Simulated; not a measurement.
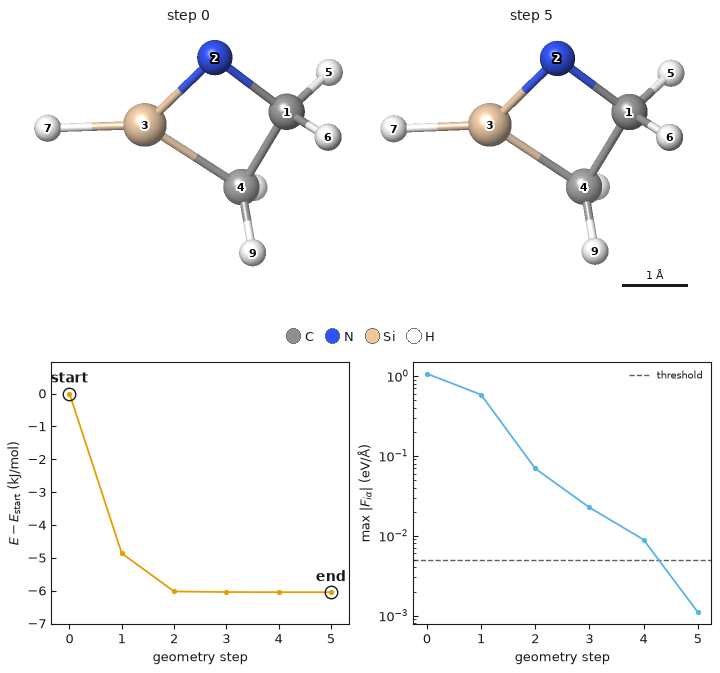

First and last geometry of a relaxation of C$_{2}$H$_{5}$NSi, with the history of the run. The picture is a ball-and-stick view, seen at a tilt.



Computed with RKS PBE0-D4/def2-TZVP. Set-up: force threshold 0.005 eV/Å; at most 200 steps.

**Did the run converge, and what did it change?**

It converged. Over 5 geometry steps the energy falls by 6.05 kJ/mol. The largest force component goes from 1.1 to 0.0011 eV/Å. The largest move after the best rigid fit is that of an H atom, 0.050 Å. By element the largest moves are H 0.050 Å, Si 0.031 Å, N 0.017 Å, C 0.010 Å. Among the contacts that change: N–Si 1.667 → 1.630 Å, C–Si 1.885 → 1.853 Å, C–H 1.115 → 1.095 Å, H–Si 1.506 → 1.488 Å. Cost: 20 s on 2 threads of Arm Neoverse V2, with other jobs on the host.
